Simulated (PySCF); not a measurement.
## BNH$_{6}$: single-point calculation

The run: single-point calculation of BNH$_{6}$, multiplicity 3. Method and program: M06-L/def2-TZVP, UKS (PySCF 2.14.0).

The geometry is that of the parent species in another charge or spin state. The geometry comes from this level: PBE0-D4/def2-TZVP.

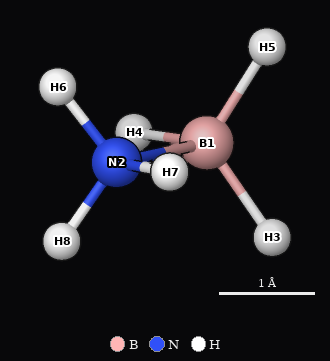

The input geometry (ball-and-stick view, seen at a tilt; atoms are numbered from 1 in the order of the input).

### The input (job.py)
```python
from pyscf import gto, dft

mol = gto.M(
    atom='''
B       -0.191300       0.250800      -0.775400
N        0.206500      -0.255100       0.731700
H       -0.078200      -0.728400      -1.481000
H       -1.332600       0.649700      -0.687200
H        0.604400       1.126600      -1.038400
H        0.140800       0.507000       1.398700
H        1.156600      -0.611300       0.755300
H       -0.414000      -0.996500       1.040500
''',
    spin=2,
    basis='def2-tzvp',
    verbose=3,
    max_memory=1860,
    charge=0,
)

calc0 = dft.UKS(mol, xc='m06-l')
calc0.conv_tol = 1e-10
calc0.grids.level = 5
calc0.kernel()
if not calc0.converged:
    calc0 = calc0.newton().run(calc0.mo_coeff, calc0.mo_occ)

e_final = calc0.e_tot
print('E(%s) = %.9f' % ('M06-L', e_final))
```

Launched with:
```bash
OMP_NUM_THREADS=1 python job.py
```

### The program's output
```
WARN: HOMO -0.0100717941051727 >= LUMO -0.372567272698096

WARN: HOMO -0.0261469226126536 >= LUMO -0.248348118588531

WARN: HOMO -0.0399551850958026 >= LUMO -0.30263660848975

WARN: HOMO -0.0437123748214319 >= LUMO -0.315582367443156

WARN: HOMO -0.0443723727051051 >= LUMO -0.322517005788249

WARN: HOMO -0.0454449349399706 >= LUMO -0.321025990753101

WARN: HOMO -0.0461137360903958 >= LUMO -0.322394906138094

WARN: HOMO -0.046371125344649 >= LUMO -0.323937586951783

WARN: HOMO -0.0466796805727654 >= LUMO -0.323860248902159

WARN: HOMO -0.046837366045251 >= LUMO -0.322761969821749

WARN: HOMO -0.0466430763513284 >= LUMO -0.322059094097866

WARN: HOMO -0.0463957444153849 >= LUMO -0.320370062376567

WARN: HOMO -0.0465124901926988 >= LUMO -0.318496706291753

WARN: HOMO -0.0464199668285552 >= LUMO -0.318257580620833

WARN: HOMO -0.046461356587761 >= LUMO -0.317822459514216

WARN: HOMO -0.0464483707814587 >= LUMO -0.317503452708547

WARN: HOMO -0.0464603931119889 >= LUMO -0.31728100946955

WARN: HOMO -0.046412387409184 >= LUMO -0.317340603770585

WARN: HOMO -0.046431915732347 >= LUMO -0.317351717134398

WARN: HOMO -0.0464331609164965 >= LUMO -0.317353269229429

WARN: HOMO -0.0464335533198739 >= LUMO -0.317369443921883

WARN: HOMO -0.0464338906393742 >= LUMO -0.317367738623707

WARN: HOMO -0.0464343729696193 >= LUMO -0.317368378087487

WARN: HOMO -0.0464343662149478 >= LUMO -0.317367885569521

WARN: HOMO -0.0464345486458413 >= LUMO -0.317368770689709

converged SCF energy = -82.9699857609302  <S^2> = 2.0058257  2S+1 = 3.0038813
E(M06-L) = -82.969985761
```

### Results in brief

```json
{"quantity": "outcome", "value": "converged"}
{"quantity": "total energy", "value": "−82.969986 hartree"}
{"quantity": "basis functions", "value": "98"}
{"quantity": "⟨S²⟩", "value": "2.006"}
{"quantity": "dipole moment", "value": "1.37 D"}
{"quantity": "hardware", "value": "1 thread of Intel Xeon (Sapphire Rapids), 32 GiB of memory available, shared host"}
{"quantity": "wall time", "value": "1.7 min"}
{"quantity": "peak memory", "value": "0.55 GiB"}
```
